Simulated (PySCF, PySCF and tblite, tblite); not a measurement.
**C4H8OS: a path driven as ring inversion, and NMR exchange**

Aim: the barrier and rate of ring inversion in C4H8OS (`C1COCSC1`), and what it does to NMR lines.

Programs: PySCF 2.14.0 with density-fitted response routines of our own, and tblite 0.8.0. All values are computed, except where a source is named. Atoms count from 0 throughout.

## 1. The molecule as given

14 atoms, charge 0, multiplicity 1; geometry from: force field or distance geometry start.

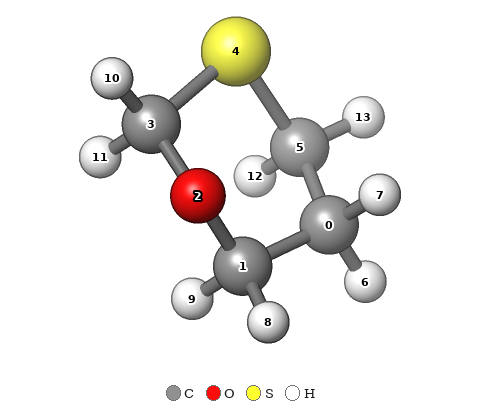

The starting geometry (carbon grey, oxygen red, sulfur yellow, hydrogen white), atoms numbered.

## 2. GFN2-xTB relaxation, start minimum

The job: settings as JSON, then the geometry in Å.

```
{"job": {"xc": "GFN2-xTB", "basis": "xTB", "kind": "relax"}, "charge": 0, "multiplicity": 1}
C      0.933600    -0.780100     0.231300
C     -0.505900    -1.136400    -0.168200
O     -1.440300    -0.352000     0.551000
C     -1.413900     1.029200     0.157000
S      0.124100     1.834900     0.651200
C      1.265400     0.660800    -0.126300
H      1.625000    -1.449200    -0.277700
H      1.063300    -0.919300     1.316000
H     -0.686600    -2.189700     0.106600
H     -0.665200    -1.045400    -1.234500
H     -2.241500     1.526100     0.672700
H     -1.586200     1.118400    -0.910700
H      1.237800     0.806600    -1.199100
H      2.289800     0.895800     0.208600
```

The run is started by

```
$ OMP_NUM_THREADS=1 python ens_run.py task.json out
```

The driver reads the study from task.json and runs its stages one after another.

Standard output:

```text
step      E/eV     max force
  0    -542.84819    1.563
  1    -542.90684    0.600
  2    -542.91963    0.286
  3    -542.92745    0.279
  4    -542.93669    0.301
  5    -542.94058    0.233
  6    -542.94284    0.095
  7    -542.94375    0.085
  8    -542.94444    0.114
  9    -542.94514    0.105
 10    -542.94580    0.075
 11    -542.94636    0.080
 12    -542.94691    0.087
 13    -542.94758    0.101
 14    -542.94841    0.097
 15    -542.94926    0.092
 16    -542.94996    0.074
 17    -542.95055    0.073
 18    -542.95116    0.091
 19    -542.95177    0.069
 20    -542.95215    0.048
 21    -542.95231    0.029
 22    -542.95240    0.026
 23    -542.95247    0.027
 24    -542.95253    0.020
 25    -542.95256    0.014
 26    -542.95259    0.016
 27    -542.95261    0.016
 28    -542.95263    0.011
 29    -542.95264    0.008
 30    -542.95265    0.006
 31    -542.95266    0.009
 32    -542.95266    0.010
 33    -542.95267    0.009
 34    -542.95268    0.006
 35    -542.95268    0.007
 36    -542.95269    0.006
 37    -542.95269    0.005
 38    -542.95269    0.005
 39    -542.95270    0.004
 40    -542.95270    0.004
 41    -542.95270    0.004
 42    -542.95270    0.002
```

It took 0.15 s on 1 thread of Intel Xeon 6975P-C, shared host.

Gain 0.105 eV; displacement 0.06 Å root mean square.

## 3. Relaxed scan, ring torsion 2 driven

The job: settings as JSON, then the geometry in Å.

```
{"job": {"xc": "GFN2-xTB", "basis": "xTB", "coordinate": [["t", [1, 2, 3, 4], 1.0]], "kind": "drive"}, "charge": 0, "multiplicity": 1}
C      0.933140    -0.778672     0.243511
C     -0.499005    -1.141546    -0.155094
O     -1.463120    -0.348703     0.507338
C     -1.402516     0.988426     0.166815
S      0.140650     1.800917     0.731385
C      1.257848     0.655026    -0.145909
H      1.623984    -1.462795    -0.253093
H      1.041036    -0.891473     1.323947
H     -0.727814    -2.170470     0.128743
H     -0.618176    -1.034700    -1.245406
H     -2.223136     1.497822     0.670113
H     -1.464926     1.138194    -0.921097
H      1.132484     0.815256    -1.219089
H      2.268873     0.932245     0.145668
```

Standard output:

```text
point  coordinate     E/eV
  0    -54.100     -542.90404
  1    -41.200     -542.79374
  2    -27.800     -542.66727
  3    -14.200     -542.55949
  4     -0.000     -542.66757
  5     13.400     -542.68379
  6     26.900     -542.72056
  7     39.900     -542.73275
  8     53.200     -542.72220
  9     66.800     -542.79899
```

Run time: 1.6 s. Hardware: 1 thread of Intel Xeon 6975P-C, shared host.

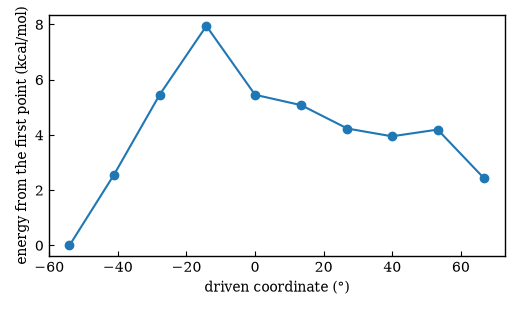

Energy along the scan.

## 4. Relaxed scan, ring torsion 5 driven

The job: settings as JSON, then the geometry in Å.

```
{"job": {"xc": "GFN2-xTB", "basis": "xTB", "coordinate": [["t", [4, 5, 0, 1], 1.0]], "kind": "drive"}, "charge": 0, "multiplicity": 1}
C      0.892148    -0.666764     0.323236
C     -0.425549    -1.150183    -0.304944
O     -1.239170    -0.086544    -0.764791
C     -1.421856     0.917890     0.159222
S      0.102599     1.953972     0.354000
C      1.272166     0.687969    -0.250384
H      1.678231    -1.394869     0.118510
H      0.790975    -0.573859     1.406880
H     -0.989030    -1.760553     0.416586
H     -0.233046    -1.748237    -1.198053
H     -1.689603     0.533875     1.152368
H     -2.202555     1.581264    -0.212244
H      1.232286     0.681685    -1.340317
H      2.256912     1.009499     0.081168
```

Standard output:

```text
point  coordinate     E/eV
  0     57.300     -542.76657
  1     44.400     -542.67329
  2     31.200     -542.57416
  3     17.700     -542.50208
  4      4.200     -542.67134
  5     -9.300     -542.70289
  6    -22.300     -542.72515
  7    -35.200     -542.73217
  8    -48.300     -542.72257
  9    -61.900     -542.79595
```

Run time: 1.3 s. Hardware: 1 thread of Intel Xeon 6975P-C, shared host.

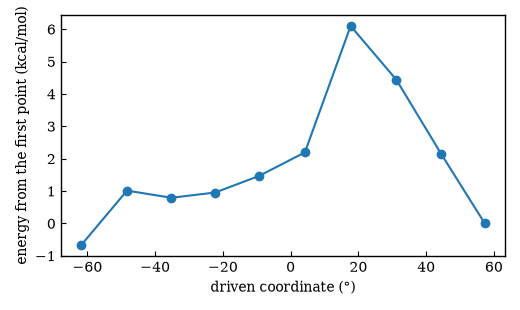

Energy along the scan.

## 5. Relaxed scan, ring torsion 2 driven

The job: settings as JSON, then the geometry in Å.

```
{"job": {"xc": "GFN2-xTB", "basis": "xTB", "coordinate": [["t", [1, 2, 3, 4], 1.0]], "kind": "drive"}, "charge": 0, "multiplicity": 1}
C      0.948590    -0.573438    -0.358586
C     -0.321543    -1.195577     0.245101
O     -1.224406    -0.226718     0.745999
C     -1.495021     0.794987    -0.136590
S     -0.067120     1.967386    -0.284289
C      1.208936     0.784584     0.271454
H      0.839168    -0.444862    -1.437773
H      1.795388    -1.238016    -0.181665
H     -0.076916    -1.811312     1.113090
H     -0.830131    -1.822457    -0.502551
H     -2.330609     1.371494     0.259437
H     -1.728866     0.430444    -1.145430
H      2.161603     1.204297    -0.043669
H      1.170620     0.729948     1.360115
```

Standard output:

```text
point  coordinate     E/eV
  0    -60.600     -542.76292
  1    -46.000     -542.77949
  2    -32.100     -542.74962
  3    -18.000     -542.70952
  4     -3.800     -542.68058
  5     10.600     -542.68297
  6     24.700     -542.71600
  7     38.400     -542.73262
  8     52.400     -542.72249
  9     66.800     -542.79900
```

Run time: 1.8 s. Hardware: 1 thread of Intel Xeon 6975P-C, shared host.

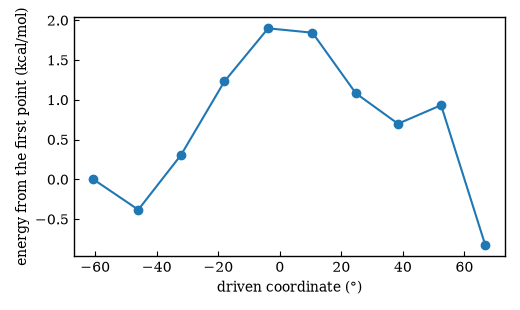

Energy along the scan.

## 6. Relaxed scan, ring torsion 5 driven

The job: settings as JSON, then the geometry in Å.

```
{"job": {"xc": "GFN2-xTB", "basis": "xTB", "coordinate": [["t", [4, 5, 0, 1], 1.0]], "kind": "drive"}, "charge": 0, "multiplicity": 1}
C      1.024353    -0.467766     0.288520
C     -0.179136    -1.215393    -0.309299
O     -1.210314    -0.344989    -0.738045
C     -1.574391     0.595427     0.199571
S     -0.297008     1.928313     0.363672
C      1.095337     0.938506    -0.282617
H      1.939931    -1.013654     0.056771
H      0.935717    -0.401789     1.375240
H     -0.581764    -1.932905     0.421282
H      0.110097    -1.756857    -1.212396
H     -1.727904     0.160387     1.195862
H     -2.487059     1.080856    -0.145176
H      1.027651     0.927502    -1.371141
H      1.999370     1.458738     0.025806
```

Standard output:

```text
point  coordinate     E/eV
  0     57.300     -542.76658
  1     44.400     -542.67331
  2     31.200     -542.57416
  3     17.700     -542.50205
  4      4.100     -542.67183
  5     -9.300     -542.70290
  6    -22.300     -542.72515
  7    -35.200     -542.73216
  8    -48.300     -542.72257
  9    -61.800     -542.79599
```

Wall time 1.3 s (1 thread of Intel Xeon 6975P-C, shared host).

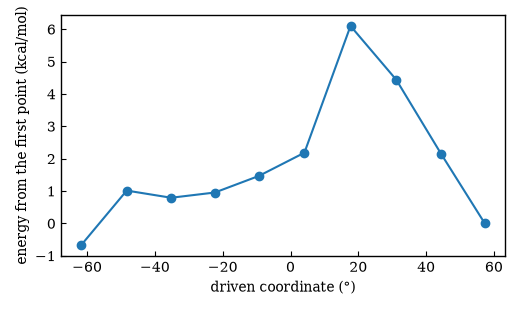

Energy along the scan.

## 7. Nudged elastic band, leg 1

The job: settings as JSON, then the geometry in Å.

```
{"job": {"xc": "GFN2-xTB", "basis": "xTB", "kind": "neb"}, "charge": 0, "multiplicity": 1}
C      0.933140    -0.778672     0.243511
C     -0.499005    -1.141546    -0.155094
O     -1.463120    -0.348703     0.507338
C     -1.402516     0.988426     0.166815
S      0.140650     1.800917     0.731385
C      1.257848     0.655026    -0.145909
H      1.623984    -1.462795    -0.253093
H      1.041036    -0.891473     1.323947
H     -0.727814    -2.170470     0.128743
H     -0.618176    -1.034700    -1.245406
H     -2.223136     1.497822     0.670113
H     -1.464926     1.138194    -0.921097
H      1.132484     0.815256    -1.219089
H      2.268873     0.932245     0.145668
```

Standard output:

```text
image   E - E0 / eV
  0       0.0000
  1       0.0970
  2       0.3063
  3       0.4029
  4       0.2543
  5       0.2371
  6       0.2195
```

Wall time 2 s (1 thread of Intel Xeon 6975P-C, shared host).

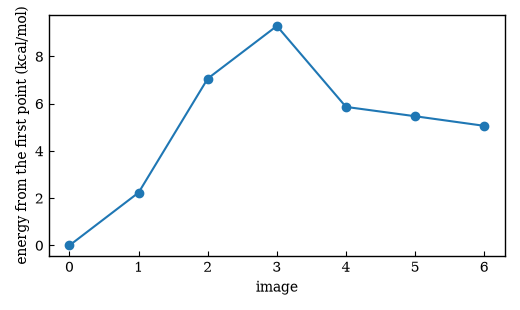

Energy along the band.

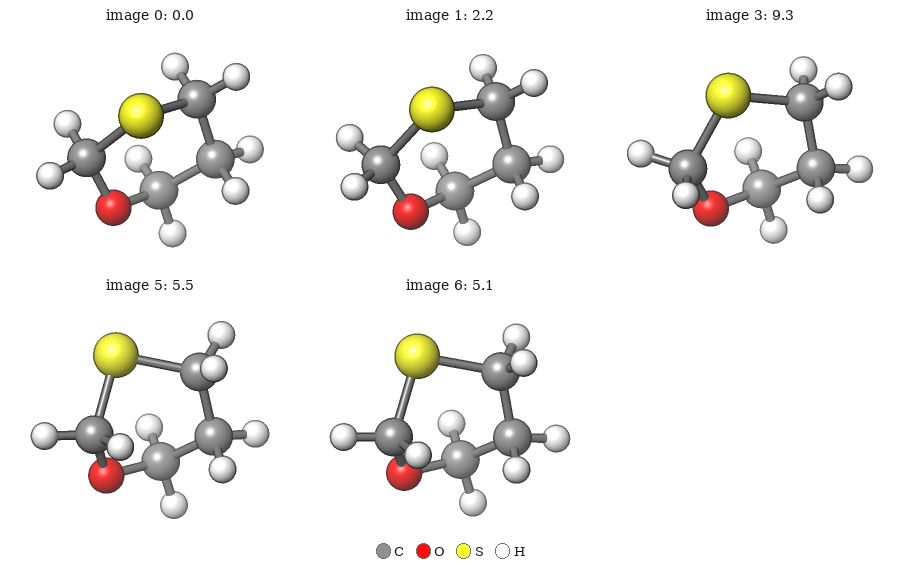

Images along the band, with energies in kcal/mol.

## 8. Saddle search, leg 1

The job: settings as JSON, then the geometry in Å.

```
{"job": {"xc": "GFN2-xTB", "basis": "xTB", "kind": "saddle"}, "charge": 0, "multiplicity": 1}
C      0.867564    -0.726382     0.350829
C     -0.433481    -1.121111    -0.345944
O     -1.536888    -0.426193     0.187789
C     -1.486183     0.966496     0.261856
S      0.063402     1.877885    -0.155935
C      1.362299     0.582485    -0.226972
H      1.625301    -1.496822     0.203802
H      0.675544    -0.626034     1.421868
H     -0.674868    -2.172206    -0.175229
H     -0.342457    -0.949658    -1.429955
H     -1.731354     1.251412     1.291809
H     -2.232520     1.400983    -0.416066
H      1.622486     0.460006    -1.280150
H      2.221155     0.979141     0.312299
```

Standard output:

```text
step      E/eV     max force
  0    -542.54985   0.0301
  1    -542.56120   0.1034
  2    -542.55462   0.0403
  3    -542.55927   0.0366
  4    -542.56474   0.0568
  5    -542.56924   0.0675
  6    -542.57302   0.0351
  7    -542.57679   0.0953
  8    -542.57484   0.0127
  9    -542.57707   0.0289
 10    -542.57916   0.0313
 11    -542.58122   0.0179
 12    -542.58399   0.0535
 13    -542.58237   0.0110
 14    -542.58400   0.0169
 15    -542.58569   0.0201
 16    -542.58745   0.0141
 17    -542.58998   0.0326
 18    -542.59254   0.0387
 19    -542.59500   0.0461
 20    -542.59729   0.0412
 21    -542.59975   0.0321
 22    -542.60046   0.0900
 23    -542.60066   0.0104
 24    -542.60105   0.0286
 25    -542.60096   0.0052
 26    -542.60112   0.0062
 27    -542.60112   0.0000
lowest wavenumbers (cm-1): -153.1 97.6 322.2 357.3 420.6 554.1
```

It took 3.4 s on 1 thread of Intel Xeon 6975P-C, shared host.

Point group C1; 1 imaginary mode, 153i cm⁻¹, carried by C5, S4, H13, H12. It was not shown to link both ends.

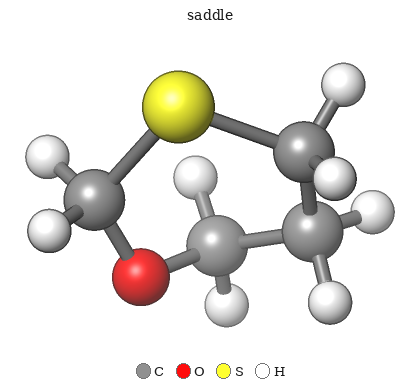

The saddle point.

## 9. Saddle search, leg 1

The job: settings as JSON, then the geometry in Å.

```
{"job": {"xc": "GFN2-xTB", "basis": "xTB", "kind": "saddle"}, "charge": 0, "multiplicity": 1}
C      0.903004    -0.751291     0.325308
C     -0.435722    -1.172295    -0.265240
O     -1.544437    -0.343679     0.031722
C     -1.445021     1.034116     0.222237
S      0.180541     1.853756     0.484344
C      1.296509     0.606633    -0.226297
H      1.647729    -1.500337     0.048404
H      0.840573    -0.702211     1.414903
H     -0.729431    -2.156998     0.110274
H     -0.324606    -1.243450    -1.361572
H     -2.036207     1.290196     1.105891
H     -1.874389     1.542955    -0.655782
H      1.224148     0.638371    -1.315580
H      2.297308     0.904234     0.081390
```

Standard output:

```text
step      E/eV     max force
  0    -542.55949   0.6650
  1    -542.64671   0.3731
  2    -542.68926   0.3268
  3    -542.60837   0.4449
  4    -542.57272   0.2795
  5    -542.53987   0.3264
  6    -542.51133   0.2326
  7    -542.49402   0.2610
  8    -542.49337   0.2657
  9    -542.50445   0.2490
 10    -542.51845   0.2304
 11    -542.53040   0.1500
 12    -542.54245   0.2084
 13    -542.55510   0.2118
 14    -542.56255   0.3705
 15    -542.55677   0.1489
 16    -542.56330   0.0441
 17    -542.56919   0.1067
 18    -542.56617   0.0191
 19    -542.56956   0.0335
 20    -542.57247   0.0355
 21    -542.57503   0.0192
 22    -542.57797   0.0566
 23    -542.57633   0.0108
 24    -542.57800   0.0175
 25    -542.57962   0.0198
 26    -542.58122   0.0122
 27    -542.58343   0.0331
 28    -542.58212   0.0105
 29    -542.58339   0.0129
 30    -542.58469   0.0148
 31    -542.58604   0.0121
 32    -542.58797   0.0204
 33    -542.58998   0.0246
 34    -542.59200   0.0253
 35    -542.59400   0.0269
 36    -542.59594   0.0155
 37    -542.59819   0.0333
 38    -542.59988   0.0446
 39    -542.60085   0.0392
 40    -542.60110   0.0135
 41    -542.60112   0.0010
lowest wavenumbers (cm-1): -153.0 97.8 322.2 357.3 420.6 554.1
```

Wall time 4.3 s (1 thread of Intel Xeon 6975P-C, shared host).

Point group C1; 1 imaginary mode, 153i cm⁻¹, carried by C5, S4, H13, H12. It was not shown to link both ends.

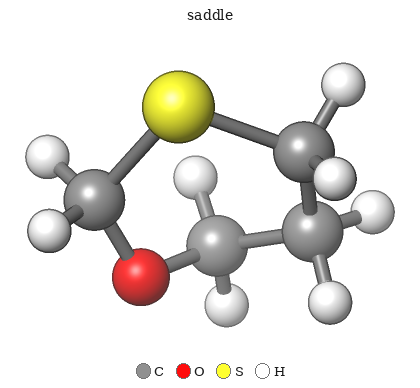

The saddle point.

## 10. Nudged elastic band, leg 3

The job: settings as JSON, then the geometry in Å.

```
{"job": {"xc": "GFN2-xTB", "basis": "xTB", "kind": "neb"}, "charge": 0, "multiplicity": 1}
C      0.892148    -0.666764     0.323236
C     -0.425549    -1.150183    -0.304944
O     -1.239170    -0.086544    -0.764791
C     -1.421856     0.917890     0.159222
S      0.102599     1.953972     0.354000
C      1.272166     0.687969    -0.250384
H      1.678231    -1.394869     0.118510
H      0.790975    -0.573859     1.406880
H     -0.989030    -1.760553     0.416586
H     -0.233046    -1.748237    -1.198053
H     -1.689603     0.533875     1.152368
H     -2.202555     1.581264    -0.212244
H      1.232286     0.681685    -1.340317
H      2.256912     1.009499     0.081168
```

Standard output:

```text
image   E - E0 / eV
  0       0.0000
  1       0.1670
  2       0.3208
  3       0.2098
  4       0.1248
  5       0.1201
  6       0.0768
```

Wall time 1.3 s (1 thread of Intel Xeon 6975P-C, shared host).

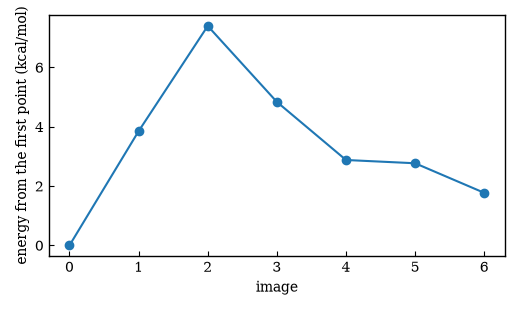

Energy along the band.

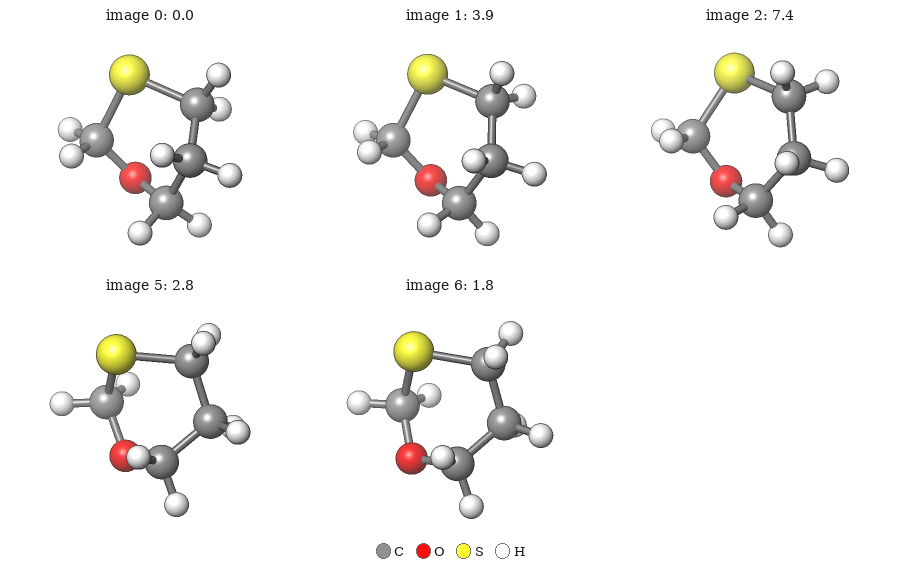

Images along the band, with energies in kcal/mol.

## 11. Saddle search, leg 3

The job: settings as JSON, then the geometry in Å.

```
{"job": {"xc": "GFN2-xTB", "basis": "xTB", "kind": "saddle"}, "charge": 0, "multiplicity": 1}
C      0.938404    -0.724588     0.051202
C     -0.531881    -1.172029    -0.155043
O     -1.411929    -0.220871    -0.701263
C     -1.474408     0.938764     0.045180
S     -0.035819     2.001601    -0.317713
C      1.302291     0.766604    -0.056565
H      1.556670    -1.259150    -0.670242
H      1.235842    -1.067205     1.043728
H     -0.943090    -1.510289     0.809567
H     -0.565428    -2.010230    -0.853875
H     -1.503473     0.739512     1.125334
H     -2.354546     1.502908    -0.262660
H      1.966590     0.927151    -0.904623
H      1.820779     1.087823     0.846973
```

Standard output:

```text
step      E/eV     max force
  0    -542.48925   0.0288
  1    -542.49512   0.0990
  2    -542.49033   0.0233
  3    -542.49476   0.0495
  4    -542.49147   0.0217
  5    -542.49441   0.0263
  6    -542.49762   0.0265
  7    -542.50221   0.0379
  8    -542.50695   0.0412
  9    -542.51185   0.0375
 10    -542.51885   0.0433
 11    -542.52635   0.0361
 12    -542.53677   0.0814
 13    -542.53066   0.0264
 14    -542.53674   0.0369
 15    -542.54296   0.0381
 16    -542.54927   0.0308
 17    -542.55789   0.0510
 18    -542.56640   0.0583
 19    -542.57449   0.0646
 20    -542.58186   0.0698
 21    -542.58856   0.0378
 22    -542.59499   0.0974
 23    -542.59176   0.0201
 24    -542.59541   0.0345
 25    -542.59820   0.0368
 26    -542.60014   0.0204
 27    -542.60092   0.0482
 28    -542.60077   0.0070
 29    -542.60109   0.0193
 30    -542.60112   0.0014
lowest wavenumbers (cm-1): -153.2 98.0 322.4 357.2 420.8 554.2
```

It took 3.4 s on 1 thread of Intel Xeon 6975P-C, shared host.

Point group C1; 1 imaginary mode, 153i cm⁻¹, carried by C5, S4, H12, H13. It was not shown to link both ends.

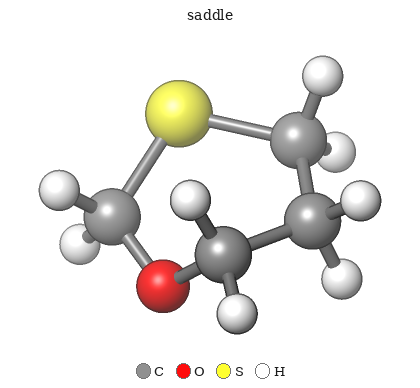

The saddle point.

(Part 1 of 4 ends here.)
